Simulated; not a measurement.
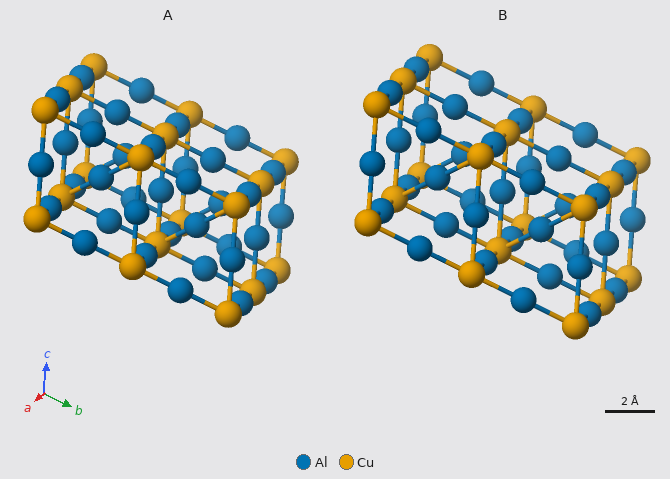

Two geometries of solid Al4Cu (a generated structure, set up in Im-3m) (coarse preliminary run), drawn at one scale. One is the start of a relaxation, the other its converged end. Style: ball-and-stick. Shown: the cell of the calculation, repeated 2 × 2 × 1 with one cell outlined, slightly off an axis.

Theory: DFT PBE, scalar-relativistic, plane waves, PAW. Set-up: plane-wave cutoff 420 eV; k-point mesh 6 × 6 × 6; occupations gaussian; smearing width 0.1 eV; no spin polarisation; cell and atoms relaxed; force threshold 0.04 eV/Å; at most 70 steps.

Question: Which of the two is the end point?

Answer: Structure B is the relaxed one. The energy falls by 313 meV per atom in 5 accepted moves (7 points after the start). All forces vanish by symmetry, so only the cell relaxes. The pressure goes from 31.39 to 0.04 GPa. At 2 points the geometry stayed and the basis and grid were re-selected for the new cell (energy shift of 5.7 meV per atom at most each time). The atoms keep their places relative to the cell (all moves are under 0.005 Å). The drawn cell changes as follows: a = b = c 4.533 → 4.918 Å (+8.5 %); the volume changes by +27.7 %. Near-neighbour distances that change, for instance: Al–Cu 2.266 → 2.459 Å. The space group stays Im-3m (No. 229).

Timing: the PBE cell relaxation behind this (5 atoms in its input) needed 16 s of wall time on one thread of Arm Neoverse V2, with a peak memory of 0.36 GiB. The command was `dft run input.yaml --threads 1 --pin off --max-ram 2560MiB --backend cpu --events-out ev --progress --plain --runs-dir out`. The host was shared, so the time is rough. The program was a development build.
